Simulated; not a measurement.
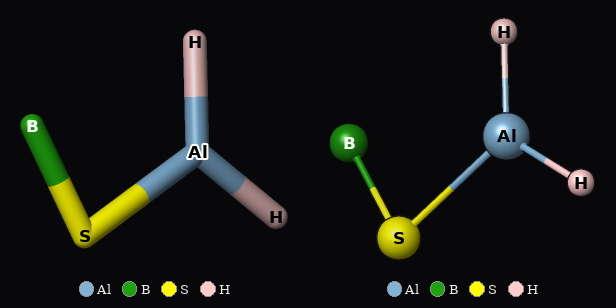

The same structure drawn twice, from different directions.

Computed geometry: PBE0-D4/def2-TZVP optimisation. No frequency run is at hand to confirm it as a minimum.

Description:

It has 5 atoms: 1 aluminium, 1 boron, 2 hydrogen and 1 sulfur (AlBH₂S). This geometry has Cs symmetry. All atoms lie on one plane. Coordination: 1 Al trigonal planar; 1 S bent.

Run time: the PBE0-D4/def2-TZVP run behind this (5 atoms in its input) took 11 s of wall time on 2 threads of Arm Neoverse V1. The host was shared, so the time is rough. The program was a development build.
